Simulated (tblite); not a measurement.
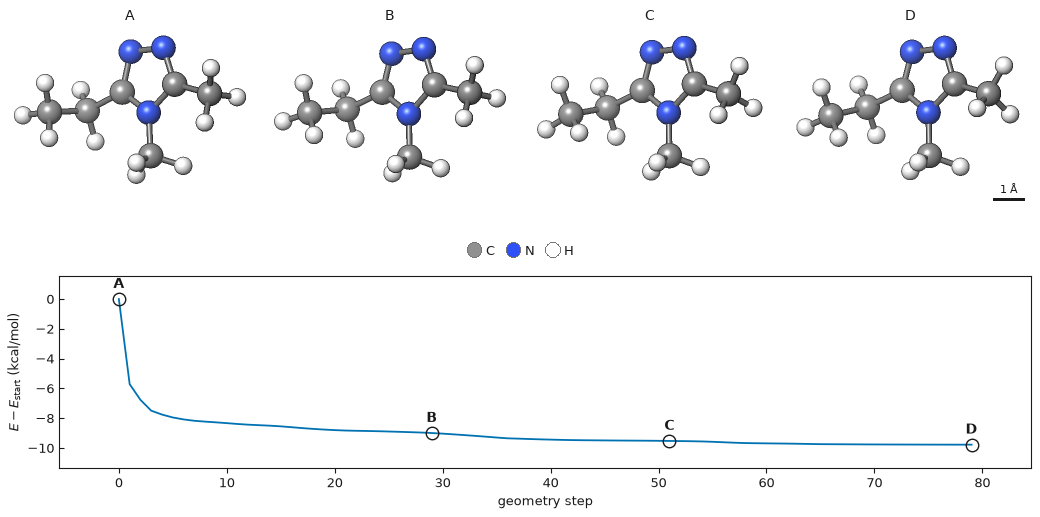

Frames of a relaxation of C$_{6}$H$_{11}$N$_{3}$, marked on the history of the run. Style: ball-and-stick. Shown at a tilt.

These are results of tblite 0.8.0, GFN2-xTB geometry optimisation, gas phase, not measurements. 

Q: What happens along the run?

A: Over 79 geometry steps the energy falls by 9.77 kcal/mol. The atom that moves furthest after the best rigid fit is an H atom (0.67 Å). Largest moves by element: H 0.67 Å, C 0.13 Å, N 0.08 Å. Near-neighbour distances that change, for instance: C–N 1.358 → 1.301 Å, C–N 1.338 → 1.300 Å, C–N 1.336 → 1.372 Å, C–H 1.116 → 1.094 Å. Bond angles that change, for instance: H–C–H 114.4° → 109.1°, H–C–H 104.7° → 108.9°, C–N–N 104.3° → 108.4°. Groups turn about C–C by about 35°. The run took 0.55 s on 1 thread of Arm Neoverse V1, on a shared host. From step 0 to 29: an H atom moves most (0.22 Å), energy −8.99 kcal/mol. From step 29 to 51: an H atom moves most (0.34 Å), energy −0.53 kcal/mol. From step 51 to 79: an H atom moves most (0.27 Å), energy −0.25 kcal/mol.
